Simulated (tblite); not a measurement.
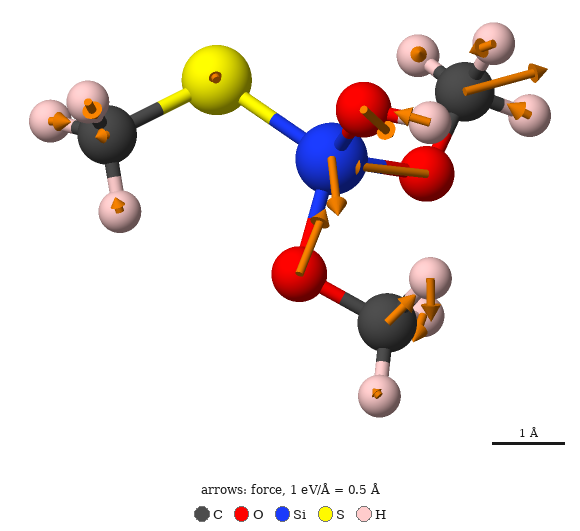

Starting geometry of C3H10O3SSi with the computed forces as orange arrows. Style: ball-and-stick. Shown at a tilt.

Theory: GFN2-xTB geometry optimisation, gas phase (tblite 0.8.0). 

### What follows when this structure is relaxed?

It isn't relaxed: the largest force vector, on an O atom, is 3.07 eV/Å. The final displacements have little in common with the starting forces (cosine between the two patterns 0.22). The energy falls by 117.9 kJ/mol in 152 geometry steps. The largest move after the best rigid fit is that of an H atom, 1.72 Å. By element the largest moves are H 1.72 Å, O 0.97 Å, S 0.96 Å, C 0.40 Å, Si 0.29 Å. Among the contacts that change: O–Si 1.733 → 1.621 Å, C–H 1.130 → 1.090 Å, C–O 1.367 → 1.405 Å, S–Si 2.109 → 2.143 Å. Among the angles between lasting bonds that change: Si–O–C 103.7° → 127.3°, C–O–Si 115.3° → 128.8°, Si–S–C 107.2° → 100.0°. Among other motions, groups turn about C–O by about 115°, O–Si by about 90°, O–Si by about 60°.

Time and hardware: the GFN2-xTB geometry optimisation behind this (18 atoms in its input) took 2.2 s of wall time on one thread of Arm Neoverse N1, with a peak memory of 0.18 GiB. The host was shared with other jobs.
